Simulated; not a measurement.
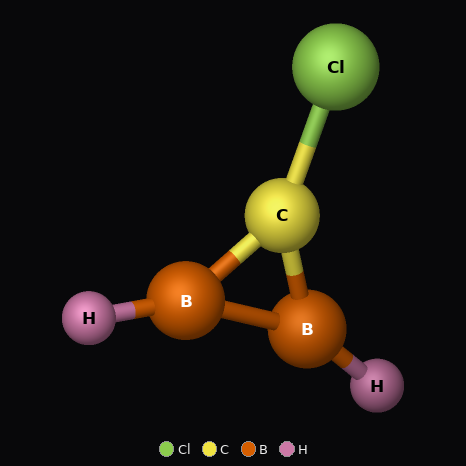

Charge −1, singlet. The computed structure is the end point of a PBE0-D4/def2-TZVPD optimisation. No frequency run is at hand to confirm it as a minimum. Method: RHF-CCSD(T), frozen core/def2-TZVPPD.

Question: What is the T1 diagnostic?

Answer: 0.013.

Timing: the CCSD(T)/def2-TZVPPD run behind this (6 atoms in its input) took 49 s (wall time) on 2 threads of Arm Neoverse V1. The host was shared, and the program was a development build.
